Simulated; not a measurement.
## Dielectric response of LiF (110) films

Wanted: ε of rocksalt LiF (110) by finite fields on slabs, and the band edges against the vacuum where run.

Main program and level: unnamed code; plane-wave DFT, PBE, built-in PAW, in the first sound run; inputs show where later runs differ.

**1. Set-up**

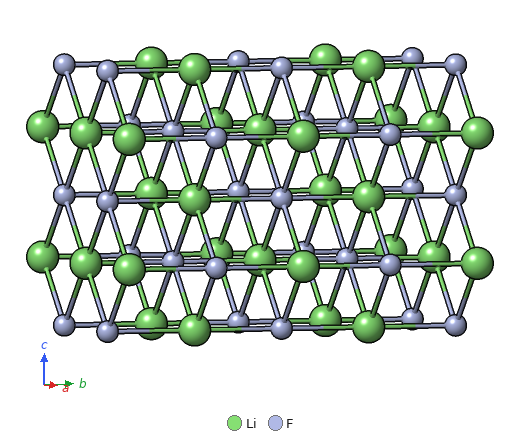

Start, viewed from the side, with the c axis up; lithium green, fluorine light blue. 2×2×1 cells are drawn. Some periodic images of atoms are drawn too.

The cell holds 10 atoms: 5 Li and 5 F. Cell: a = 2.850 Å, b = 4.030 Å, c = 23.699 Å, α = 90.0°, β = 90.0°, γ = 90.0°. It derives from LiF (rocksalt LiF). Vacuum lies along c.

**2. Relaxing the film, 10 atoms, units 5**

The structure is relaxed first, because levels and dipoles at a surface follow the positions of the outer atoms.

input.yaml reads:

```yaml
crystal:
  lattice:
    - [2.84964033, 0.0, 0.0]
    - [0.0, 4.03, 0.0]
    - [0.0, 0.0, 23.6992806564]
  atoms:
    - { symbol: Li, position: [0.5, 0.5, 0.3797583619] }
    - { symbol: F, position: [0.5, 0.0, 0.3797583619] }
    - { symbol: Li, position: [0.0, 0.0, 0.4398791809] }
    - { symbol: F, position: [0.0, 0.5, 0.4398791809] }
    - { symbol: Li, position: [0.5, 0.5, 0.5] }
    - { symbol: F, position: [0.5, 0.0, 0.5] }
    - { symbol: Li, position: [0.0, 0.0, 0.5601208191] }
    - { symbol: F, position: [0.0, 0.5, 0.5601208191] }
    - { symbol: Li, position: [0.5, 0.5, 0.6202416381] }
    - { symbol: F, position: [0.5, 0.0, 0.6202416381] }
kpoints:
  mp_grid: { grid: [10, 6, 1] }
hamiltonian:
  xc: pbe
scf:
  occupations: { method: fixed }
  convergence: { dr2_threshold: 1.0e-09 }
efield:
  axis: 3
  dipole_correction: true
  ramp_position: 0.97
  ramp_width: 0.06
relax:
  f_tol: 0.003
  max_steps: 100
output:
  write_potential: true
  write_density: true
  volumetric_format: npy
```

Launch:

```bash
$ dft run input.yaml --threads 8 --pin off --max-ram 12288MiB --backend cpu --events-out ev --progress --plain --runs-dir out
```

Numbers of over 12 decimals in the logs are rounded to 6 here.

The program printed:

```text
Engine: dft, aarch64-unknown-linux-gnu
Pseudopotentials: kind: paw
Pseudopotential: Li, paw, valence charge 3, recommended cutoff 420 eV (normal), Li.paw
Pseudopotential: F, paw, valence charge 7, recommended cutoff 420 eV (normal), F.paw
Functional definition: PBE
  parameter kappa = 0.804
  parameter beta = 0.066725
  exchange = pbe_x(kappa = kappa, mu = beta*pi^2/3)
  correlation = pbe_c(beta = beta)
Crystal: 10 atoms, lattice volume = 272.164 Å³
Basis set: ecut = 420 eV, 5335 PW (Γ), exchange–correlation on 40×54×320 points (8 copies of the dense FFT grid, shifted against one another)
Bands: 35, of which v1, the nominal top of the filled ones, is band 25 counted from 1 (24 counted from 0)
Symmetry: 4 space group operations
k-points: 24 of 60
Non-local potential: Li, projectors of the file, l = 0: 3, l = 1: 2, l = 2: 1
Non-local potential: F, projectors of the file, l = 0: 2, l = 1: 2, l = 2: 1
PAW form: soft (Blöchl's): semilocal exchange-correlation on the pseudo side does not see the compensation charge
PAW one-centre angular grid: Li, 110 points (default); XC on 64 Gauss nodes
PAW one-centre angular grid: F, 110 points (default); XC on 64 Gauss nodes
Initial density: superposition of atomic densities (neutral atoms: chi_scale 0, normalization atom), corrected by the library's trained network
Initial wavefunctions: pseudopotential atomic-orbital guess
Functional: x = pbe(κ = 0.804, μ = 0.219515), c = pbe(β = 0.066725)
SCF iter   1: F=—  HF=-5079.621807 eV  |F-HF|=—  |Δ(HF+E_count)|=         —  Δρ=9.41e-4  dr2=1.98e-3  ethr=1.77e-3  p=0.000 e·Å  D=1.53e-14 V/Å  ΔV_dip=-0.00 eV  dr2_dipole=7.95e-10  V_vac-E_F(+/−)=6.44/6.44 eV  ⟨swp⟩=5.1  Hψ=3165  notcnv=0  defer=175
efield: sawtooth ramp at fractional position 0.9700 (set: `efield.ramp_position`, or a place that a band, a saddle search or an elastic batch's reference lends), width 0.0600; the density the first Hamiltonian is built on has a dipole p = 0.000 e·Å; the dipole correction subtracts the counter field D = 1.53e-14 V/Å, which shifts the + side's vacuum level by -0.00 eV against the − side's; the planar-averaged density in the ramp window peaks in size at 7.4e-7 e/Å³
preconditioner: auto → Resta (q_TF=auto, 2.057 Å⁻¹)  ε∞=1.8  [insulator: Δε(μ)=5.409 eV  Ē_g=15.875 eV  n_scr=36 (ndim 8)  ℏωp=14.2 eV  f_vac=0.659  ε∞_Penn≈1.8  vacuum switching on, ρ_ref=1.8e-2 e/Å³]
SCF iter   2: F=—  HF=-5079.624528 eV  |F-HF|=—  |Δ(HF+E_count)|=   2.72e-3  Δρ=5.71e-4  dr2=4.44e-4  ethr=3.95e-6  p=0.000 e·Å  D=9.58e-6 V/Å  ΔV_dip=-0.00 eV  dr2_dipole=2.35e-10  V_vac-E_F(+/−)=6.45/6.45 eV  ⟨swp⟩=3.7  Hψ=1712  notcnv=0  defer=192
density mixer auto → msr1: gapped (density of states about μ 0.00 of a free-electron gas's, 36 screened modes)
SCF iter   3: F=—  HF=-5079.624879 eV  |F-HF|=—  |Δ(HF+E_count)|=   3.50e-4  Δρ=2.02e-4  dr2=9.54e-5  ethr=8.87e-7  p=0.000 e·Å  D=5.14e-6 V/Å  ΔV_dip=-0.00 eV  dr2_dipole=6.61e-11  V_vac-E_F(+/−)=6.46/6.46 eV  ⟨swp⟩=2.8  Hψ=1335  notcnv=0  defer=192
SCF iter   4: F=—  HF=-5079.625004 eV  |F-HF|=—  |Δ(HF+E_count)|=   1.25e-4  Δρ=9.56e-5  dr2=2.04e-5  ethr=1.91e-7  p=-0.000 e·Å  D=-2.16e-6 V/Å  ΔV_dip=0.00 eV  dr2_dipole=1.32e-11  V_vac-E_F(+/−)=6.46/6.46 eV  ⟨swp⟩=2.8  Hψ=1195  notcnv=0  defer=192
SCF iter   5: F=—  HF=-5079.625028 eV  |F-HF|=—  |Δ(HF+E_count)|=   2.40e-5  Δρ=2.82e-5  dr2=1.50e-6  ethr=4.08e-8  p=-0.000 e·Å  D=-2.34e-6 V/Å  ΔV_dip=0.00 eV  dr2_dipole=1.28e-11  V_vac-E_F(+/−)=6.46/6.46 eV  ⟨swp⟩=2.2  Hψ=1168  notcnv=0  defer=192
SCF iter   6: F=—  HF=-5079.625048 eV  |F-HF|=—  |Δ(HF+E_count)|=   1.97e-5  Δρ=7.37e-6  dr2=9.75e-8  ethr=3.00e-9  p=-0.000 e·Å  D=-1.37e-6 V/Å  ΔV_dip=0.00 eV  dr2_dipole=4.10e-12  V_vac-E_F(+/−)=6.46/6.46 eV  ⟨swp⟩=2.0  Hψ=1240  notcnv=0  defer=192
SCF iter   7: F=—  HF=-5079.625048 eV  |F-HF|=—  |Δ(HF+E_count)|=   6.75e-8  Δρ=4.58e-6  dr2=3.28e-8  ethr=1.95e-10  p=-0.000 e·Å  D=-1.84e-7 V/Å  ΔV_dip=0.00 eV  dr2_dipole=3.02e-14  V_vac-E_F(+/−)=6.46/6.46 eV  ⟨swp⟩=2.0  Hψ=1216  notcnv=0  defer=192
SCF iter   8: F=-5079.625048 eV  HF=-5079.625048 eV  |F-HF|=3.28e-10  |Δ(HF+E_count)|=   7.35e-9  Δρ=7.54e-7  dr2=7.99e-10  ethr=2.00e-12  p=0.000 e·Å  D=1.09e-8 V/Å  ΔV_dip=-0.00 eV  dr2_dipole=7.92e-16  V_vac-E_F(+/−)=6.46/6.46 eV  ⟨swp⟩=6.8  Hψ=4908  notcnv=0
SCF 1 converged in 8 iterations: F = -5079.625048 eV  dr2 = 7.99e-10
  greatest PAW one-centre occupation: 1.000 electrons in one spin orbital (limit 2), on the Li atom at site 6 (counted from 0), in its partial waves of l = 0
relax step   1: F+E_penalty+E_count = -5079.62504761 eV  Δ(F+E_penalty+E_count) = +0.000e0 eV  max|allowed force component| = 6.552e-1 eV/Å  Δτ_max = 0.0000 Å  (8 SCF iters, accepted)
Initial density: handed on by an earlier stage of this run
Initial wavefunctions: those handed on with the density
iter 1 solved again at ethr=2.83e-5 eV; its pass at ethr=3.10e-3 eV (dr2=1.41e-2 eV) is discarded
SCF iter   1: F=—  HF=-5079.702074 eV  |F-HF|=—  |Δ(HF+E_count)|=         —  Δρ=1.16e-3  dr2=1.42e-2  ethr=2.83e-5  p=0.000 e·Å  D=1.09e-8 V/Å  ΔV_dip=-0.00 eV  dr2_dipole=8.69e-16  V_vac-E_F(+/−)=6.51/6.51 eV  ⟨swp⟩=2.0  Hψ=2915  notcnv=0  defer=185
efield: sawtooth ramp at fractional position 0.9700 (set: `efield.ramp_position`, or a place that a band, a saddle search or an elastic batch's reference lends), width 0.0600; the density the first Hamiltonian is built on has a dipole p = 0.000 e·Å; the dipole correction subtracts the counter field D = 1.09e-8 V/Å, which shifts the + side's vacuum level by -0.00 eV against the − side's; the planar-averaged density in the ramp window peaks in size at 7.3e-7 e/Å³
preconditioner: auto → Resta (q_TF=auto, 2.057 Å⁻¹)  ε∞=1.8  [insulator: Δε(μ)=5.847 eV  Ē_g=16.110 eV  n_scr=36 (ndim 8)  ℏωp=14.2 eV  f_vac=0.660  ε∞_Penn≈1.8  vacuum switching on, ρ_ref=1.9e-2 e/Å³]
SCF iter   2: F=—  HF=-5079.699881 eV  |F-HF|=—  |Δ(HF+E_count)|=   2.19e-3  Δρ=5.03e-4  dr2=2.46e-3  ethr=2.83e-5  p=0.000 e·Å  D=2.33e-8 V/Å  ΔV_dip=-0.00 eV  dr2_dipole=2.00e-14  V_vac-E_F(+/−)=6.68/6.68 eV  ⟨swp⟩=3.1  Hψ=1036  notcnv=0  defer=192  κ⁻¹=1.0e0(r=1)
density mixer auto → broyden: gapped, where msr1 would fit the directions that read negative (density of states about μ 0.00 of a free-electron gas's, 36 screened modes)
SCF iter   3: F=—  HF=-5079.700103 eV  |F-HF|=—  |Δ(HF+E_count)|=   2.22e-4  Δρ=2.14e-4  dr2=1.43e-4  ethr=4.92e-6  p=-0.000 e·Å  D=-4.89e-8 V/Å  ΔV_dip=0.00 eV  dr2_dipole=2.60e-18  V_vac-E_F(+/−)=6.82/6.82 eV  ⟨swp⟩=3.9  Hψ=1215  notcnv=0  defer=192  κ⁻¹=7.4e-2(r=2)
[...]
SCF iter   7: F=—  HF=-5079.760158 eV  |F-HF|=—  |Δ(HF+E_count)|=   1.38e-7  Δρ=1.80e-6  dr2=5.08e-9  ethr=2.83e-10  p=-0.000 e·Å  D=-3.16e-8 V/Å  ΔV_dip=0.00 eV  dr2_dipole=2.51e-17  V_vac-E_F(+/−)=7.14/7.14 eV  ⟨swp⟩=2.0  Hψ=1103  notcnv=0  defer=189  κ⁻¹=1.5e-6(r=6)
SCF iter   8: F=-5079.760158 eV  HF=-5079.760158 eV  |F-HF|=1.16e-9  |Δ(HF+E_count)|=   5.02e-9  Δρ=7.55e-7  dr2=6.96e-10  ethr=2.00e-12  p=-0.000 e·Å  D=-3.10e-8 V/Å  ΔV_dip=0.00 eV  dr2_dipole=3.42e-14  V_vac-E_F(+/−)=7.14/7.14 eV  ⟨swp⟩=7.6  Hψ=4218  notcnv=0
SCF 3 converged in 8 iterations: F = -5079.760158 eV  dr2 = 6.96e-10
  greatest PAW one-centre occupation: 1.000 electrons in one spin orbital (limit 2), on the Li atom at site 0 (counted from 0), in its partial waves of l = 0
relax step   3: F+E_penalty+E_count = -5079.76015774 eV  Δ(F+E_penalty+E_count) = -6.002e-2 eV  max|allowed force component| = 1.181e-1 eV/Å  Δτ_max = 0.0737 Å  (8 SCF iters, accepted)
[...]
relax step   4: F+E_penalty+E_count = -5079.76520853 eV  Δ(F+E_penalty+E_count) = -5.051e-3 eV  max|allowed force component| = 4.092e-3 eV/Å  Δτ_max = 0.0297 Å  (7 SCF iters, accepted)
SCF iter   1: F=—  HF=-5079.765201 eV  |F-HF|=—  |Δ(HF+E_count)|=         —  Δρ=6.43e-5  dr2=1.53e-5  ethr=3.48e-7  p=-0.000 e·Å  D=-3.45e-9 V/Å  ΔV_dip=0.00 eV  dr2_dipole=1.91e-17  V_vac-E_F(+/−)=7.14/7.14 eV  ⟨swp⟩=2.0  Hψ=1626  notcnv=0  defer=192
efield: sawtooth ramp at fractional position 0.9700 (set: `efield.ramp_position`, or a place that a band, a saddle search or an elastic batch's reference lends), width 0.0600; the density the first Hamiltonian is built on has a dipole p = -0.000 e·Å; the dipole correction subtracts the counter field D = -3.45e-9 V/Å, which shifts the + side's vacuum level by +0.00 eV against the − side's; the planar-averaged density in the ramp window peaks in size at 1.9e-6 e/Å³
preconditioner: auto → Resta (q_TF=auto, 2.057 Å⁻¹)  ε∞=1.8  [insulator: Δε(μ)=6.060 eV  Ē_g=16.420 eV  n_scr=36 (ndim 8)  ℏωp=14.2 eV  f_vac=0.663  ε∞_Penn≈1.8  vacuum switching on, ρ_ref=2.0e-2 e/Å³]
SCF iter   2: F=—  HF=-5079.765201 eV  |F-HF|=—  |Δ(HF+E_count)|=   8.25e-7  Δρ=2.86e-5  dr2=2.56e-6  ethr=3.06e-8  p=-0.000 e·Å  D=-2.81e-9 V/Å  ΔV_dip=0.00 eV  dr2_dipole=2.37e-16  V_vac-E_F(+/−)=7.14/7.14 eV  ⟨swp⟩=2.0  Hψ=1179  notcnv=0  defer=112  κ⁻¹=1.0e0(r=1)
density mixer auto → broyden: gapped, where msr1 would fit the directions that read negative (density of states about μ 0.00 of a free-electron gas's, 36 screened modes)
SCF iter   3: F=—  HF=-5079.765216 eV  |F-HF|=—  |Δ(HF+E_count)|=   1.58e-5  Δρ=7.48e-6  dr2=8.21e-8  ethr=5.12e-9  p=-0.000 e·Å  D=-1.16e-8 V/Å  ΔV_dip=0.00 eV  dr2_dipole=2.59e-16  V_vac-E_F(+/−)=7.14/7.14 eV  ⟨swp⟩=2.0  Hψ=1067  notcnv=0  defer=94  κ⁻¹=2.7e-2(r=2)
SCF iter   4: F=—  HF=-5079.765216 eV  |F-HF|=—  |Δ(HF+E_count)|=   1.20e-8  Δρ=3.14e-6  dr2=1.54e-8  ethr=1.64e-10  p=-0.000 e·Å  D=-6.68e-9 V/Å  ΔV_dip=0.00 eV  dr2_dipole=2.06e-16  V_vac-E_F(+/−)=7.14/7.14 eV  ⟨swp⟩=2.0  Hψ=1093  notcnv=0  defer=94  κ⁻¹=4.2e-3(r=3)
SCF iter   5: F=-5079.765216 eV  HF=-5079.765216 eV  |F-HF|=2.41e-10  |Δ(HF+E_count)|=   4.90e-9  Δρ=5.57e-7  dr2=3.27e-10  ethr=2.00e-12  p=-0.000 e·Å  D=-1.29e-8 V/Å  ΔV_dip=0.00 eV  dr2_dipole=1.51e-14  V_vac-E_F(+/−)=7.14/7.14 eV  ⟨swp⟩=5.9  Hψ=4431  notcnv=0
SCF 5 converged in 5 iterations: F = -5079.765216 eV  dr2 = 3.27e-10
relax step   5: F+E_penalty+E_count = -5079.76521637 eV  Δ(F+E_penalty+E_count) = -7.835e-6 eV  max|allowed force component| = 6.206e-4 eV/Å  Δτ_max = 0.0017 Å  (5 SCF iters, accepted)
NSCF: frozen V_eff on 24 k-points
the band table was solved once a step of the walk had ended and its energy, with any forces and stress, was formed, with the checks that follow a solve (5544 applications of the Hamiltonian). They found nothing against the state; the energy, forces and stress were not computed again (output.eigenvalues in the input reference)
WARN: The output density's exchange-correlation potential varies sharply where the density is thin. Do not read a vacuum level from v_tot or v_xc, or from such a field of the output density. On a cell that repeats whose density bears no net charge and no dipole along the vacuum's axis use v_es (v_loc + v_h of the components); under efield.dipole_correction with no amplitude use v_es + v_field, which holds any externa [...]
SCF converged after 5 iterations
Stability not checked: this state was not tested for a lower state beside it, because the mixer in use, unlike msr1, does not test its closes by its own steps (another_mixer; see scf.mixing.algorithm and scf.lower_state_search)
Free energy (F): -5079.765216 eV
Harris-Foulkes:  -5079.765216 eV  (|F-HF|=2.41e-10)
Internal energy: -5079.765216 eV  (E = F + TS)
E sigma→0 (E₀):  -5079.765216 eV
Fermi energy:    -4.468781 eV
Dipole field:    D = 0.000000 V/Å  (p = 0.000000 e·Å, saw-weighted, corrected)
Work function:   Φ+ = 7.1430 eV   Φ− = 7.1431 eV
Levels:          The Fermi level and band energies are counted from a zero that moves with the ramp; work functions are not
--- Per-component energies (eV) ---
  E_band       = -890.344134
  E_kinetic    = 1150.184330
  E_local      = -41746.042047  (includes V_loc(G=0)·N_el)
  E_nonlocal   = 201.592337
  E_hartree    = 20243.156724
  E_xc         = -458.149210
  E_vxc        = -587.564853  (∫ρ·V_xc dr)
  E_paw        = -1108.593771  (= ΣΔE_a)
  E_vpaw       = -394.838746  (= ΣTr[D̂ρ^β])
  E_aug_tail   = 0.010659  (compensation charges beyond the density's cutoff)
  E_efield     = 0.000000  (sawtooth field / dipole correction)
  E_vefield    = 0.000000  (∫n·V_field dr)
  E_ewald      = 16638.075763
  E_smearing   = -0.000000  (= −TS)
  E_closure    = -0.000000  (closes the sum)
  Σ components = -5079.765216   (vs F -5079.765216, Δ=0.00e0)
--- Forces (eV/Å), atoms counted from 1 ---
  atom   1  Li     0.00000000     0.00000000    -0.00038891
  atom   2  F      0.00000000     0.00000000    -0.00062058
  atom   3  Li     0.00000000     0.00000000    -0.00002532
  atom   4  F      0.00000000     0.00000000     0.00010527
  atom   5  Li     0.00000000     0.00000000    -0.00000006
  atom   6  F      0.00000000     0.00000000     0.00000019
  atom   7  Li     0.00000000     0.00000000     0.00002533
  atom   8  F      0.00000000     0.00000000    -0.00010516
  atom   9  Li     0.00000000     0.00000000     0.00038915
  atom  10  F      0.00000000     0.00000000     0.00062040
  max |Σ_I F_I| component: 3.06e-7 eV/Å
--- Band table (eV; the first three rows and the last of 24) ---
  k-point 0: bands = [... 21 lower, -5.0634, -5.0621, -4.4697, -4.4688, 1.5845, 1.6302, 2.7985, 3.3450, ... 6 higher]
  k-point 1: bands = [... 21 lower, -5.0847, -5.0557, -4.4794, -4.4768, 1.8273, 1.8599, 3.0551, 3.5925, ... 6 higher]
  k-point 2: bands = [... 21 lower, -5.1382, -5.0631, -4.5017, -4.4891, 2.5077, 2.5229, 3.8143, 4.3104, ... 6 higher]
  k-point 23: bands = [... 21 lower, -5.2951, -5.2720, -5.2625, -4.8233, 4.7578, 5.3113, 6.3278, 7.4515, ... 6 higher]
--- Relaxed structure (5 steps of the walk, 5 accepted, 0 SCFs on fresh bases) ---
  F+E_penalty+E_count = -5079.76521637 eV   max|allowed force component| = 6.206e-4 eV/Å
  atoms:
    - { symbol: Li, position: [0.5, 0.500000, 0.385299] }
    - { symbol: F, position: [0.5, 0.0, 0.379777] }
    - { symbol: Li, position: [0.0, 0.0, 0.435432] }
    - { symbol: F, position: [0.0, 0.500000, 0.437999] }
    - { symbol: Li, position: [0.5, 0.500000, 0.500000] }
    - { symbol: F, position: [0.5, 0.0, 0.500000] }
    - { symbol: Li, position: [0.0, 0.0, 0.564568] }
    - { symbol: F, position: [0.0, 0.500000, 0.562001] }
    - { symbol: Li, position: [0.5, 0.500000, 0.614701] }
    - { symbol: F, position: [0.5, 0.0, 0.620223] }
```

It took 17 s on 8 threads of Arm Neoverse N1, shared host; peak memory 0.77 GiB; 2.2 min of CPU time.

The steps of the relaxation:

| step | energy less that of the first step (eV) | largest force component (eV/Å) |
| --- | --- | --- |
| 1 | 0.0000 | 0.6552 |
| 2 | -0.0751 | 0.3351 |
| 3 | -0.1351 | 0.1181 |
| 4 | -0.1402 | 0.0041 |
| 5 | -0.1402 | 0.0006 |

The run keeps the 4 symmetry operations that it works with, so distortions that break them were not tested.

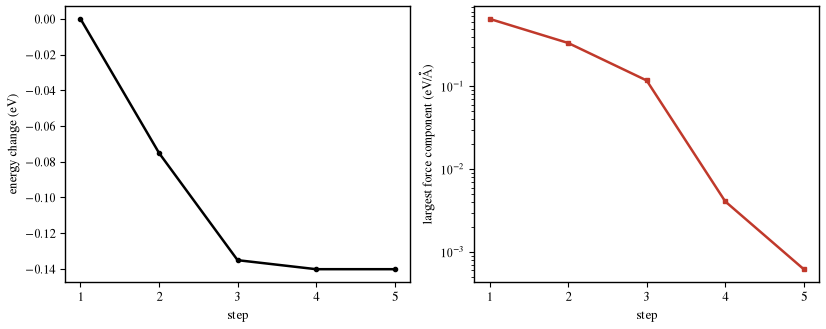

Energy and largest force along the relaxation.

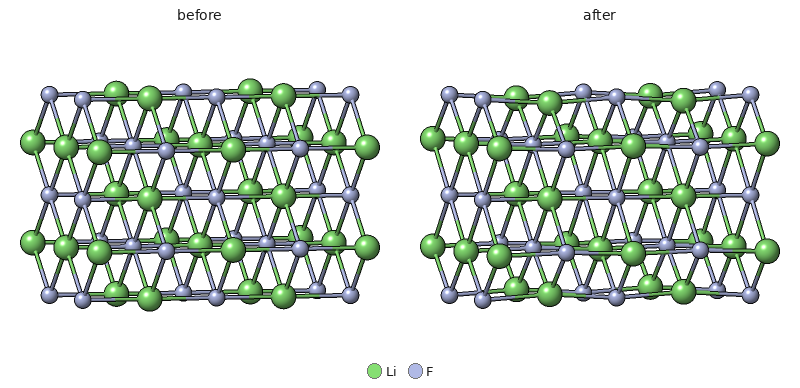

The structure before and after the relaxation, drawn at the same scale.

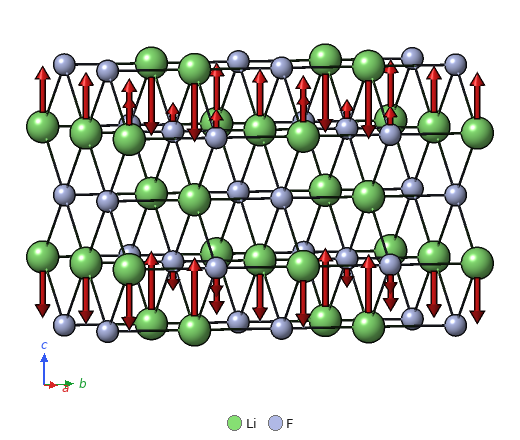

Displacements in the relaxation, exaggerated; the longest in the cell stands for 0.13 Å. 2×2×1 cells are drawn. Some periodic images of atoms are drawn too.

The atoms that moved most (Å):

| atom | dx | dy | dz | length |
| --- | --- | --- | --- | --- |
| Li1 | 0.000 | 0.000 | 0.131 | 0.131 |
| Li9 | 0.000 | 0.000 | -0.131 | 0.131 |
| Li7 | 0.000 | 0.000 | 0.105 | 0.105 |
| Li3 | 0.000 | 0.000 | -0.105 | 0.105 |
| F4 | 0.000 | 0.000 | -0.045 | 0.045 |
| F8 | 0.000 | 0.000 | 0.045 | 0.045 |

This step gave:

```yaml
gap_on_the_k_mesh: 6.053 eV
dipole_along_the_normal: 1.94e-7 e·Å
ionisation_energy_upper_face: 7.143 eV
electron_affinity_upper_face: 1.090 eV
```

Running mean over 1.425 Å of the planar mean; the ramp of the sawtooth is left out. The electron's electrostatic potential energy less the highest filled level by z:

| z (Å) | electron's electrostatic potential energy less the highest filled level (eV) |
| --- | --- |
| 3 | 7.14 |
| 4 | 7.14 |
| 5 | 7.14 |
| 6 | 7.14 |
| 7 | 7.10 |
| 8 | 5.68 |
| 9 | 0.301 |
| 10 | -0.681 |
| 11 | 0.407 |
| 12 | 0.214 |
| 13 | 0.171 |
| 14 | -0.807 |
| 15 | 1.35 |
| 16 | 6.70 |
| 17 | 7.13 |
| 18 | 7.14 |
| 19 | 7.14 |
| 20 | 7.14 |

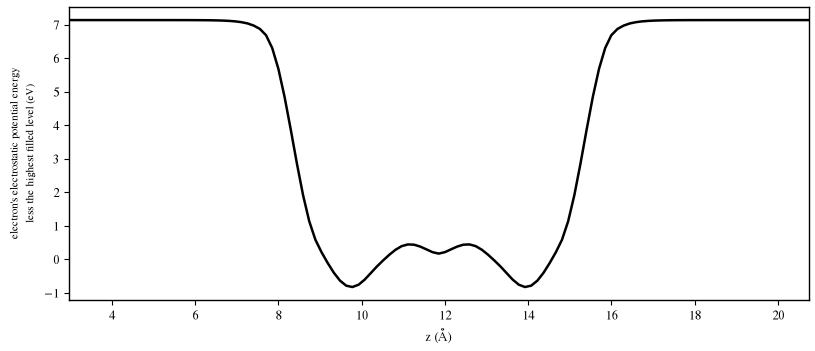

Electron's electrostatic potential energy less the highest filled level against z.

The relaxation took 5 steps and lowered the energy by 0.14 eV; the largest force on the free atoms ends at 6.2e-4 eV/Å.

The gap is 6.05 eV, with the valence edge 7.14 eV and the conduction edge 1.09 eV under the upper vacuum level.

(Continued in part 2 of 5.)

[Logs are printed without paths, hosts, clocks, repeated set-up lines and the standing remarks that a program may print on its own settings, such as how far it seeks lower states.]

[Hosts, paths, dates, database ids (printed as entryN), source tags and the programs' standing remarks are cut or masked in the printed files.]

[Maps of the electrostatic potential energy from the program leave out the sawtooth potential of an applied field or a dipole correction, so their vacuum need not be flat; planar profiles and work functions include it.]
